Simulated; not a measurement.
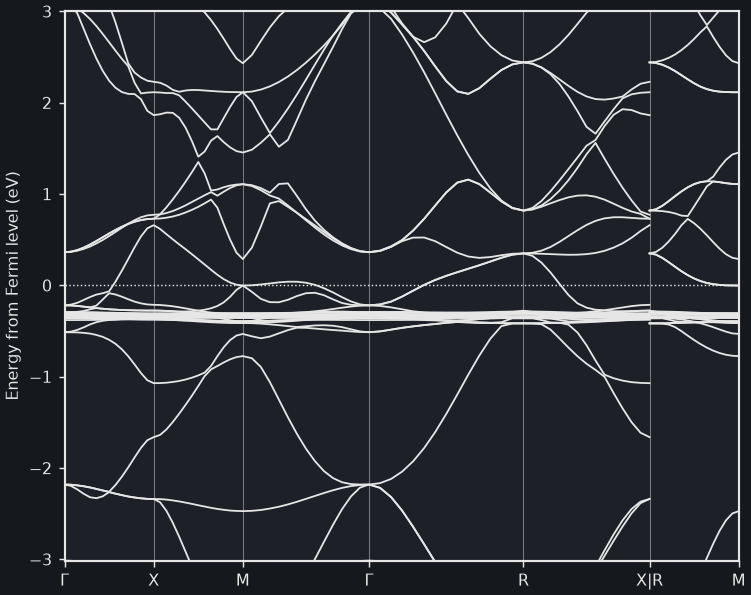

Band structure. Energies are counted from the Fermi level.

**Which Bravais lattice do the labels of the path belong to?**

A simple cubic lattice: the path Γ–X–M–Γ–R–X|R–M runs through the special points of its Brillouin zone.

The material is KYb3P, space group Pm-3m (No. 221), 5 atoms in the cell; a = 5.68 Å, b = 5.68 Å, c = 5.68 Å, α = 90.00°, β = 90.00°, γ = 90.00°.

Computed with an electronic-structure code: DFT PBEsol, scalar-relativistic, plane waves, PAW, no spin polarisation, 8×8×8 k mesh, 420 eV cutoff, Gaussian smearing of 0.1 eV.

**Metal, semiconductor or insulator?**

A metal: 2 bands cross the Fermi level along this path.

**Are there flat bands near the Fermi level?**

20 bands within 1.5 eV of the Fermi level are narrower than 0.3 eV along the path; they lie between −0.5 and −0.2 eV and signal localised states.

**By band count a gap could open at this filling. What closes it?**

The last band that the electron count would fill rises to 0.35 eV above the Fermi level at R, leaving holes there, and the next band dips to 0.22 eV below it at Γ, holding electrons: an overlap of 0.57 eV.

The structure is an invented one, so it need not be a known or stable phase. The starting guess was a poor one. Spin-orbit coupling is left out, which matters for Yb.

Timing: the PBEsol single point behind this (5 atoms in its input) took 1.9 min (wall time) on one thread of Arm Neoverse V1, with a peak memory of 0.75 GiB. The command was `dft run input.yaml --threads 1 --pin off --max-ram 2048MiB --backend cpu --events-out ev --progress --plain --runs-dir out`. The host was shared with other jobs. The program was a development build.
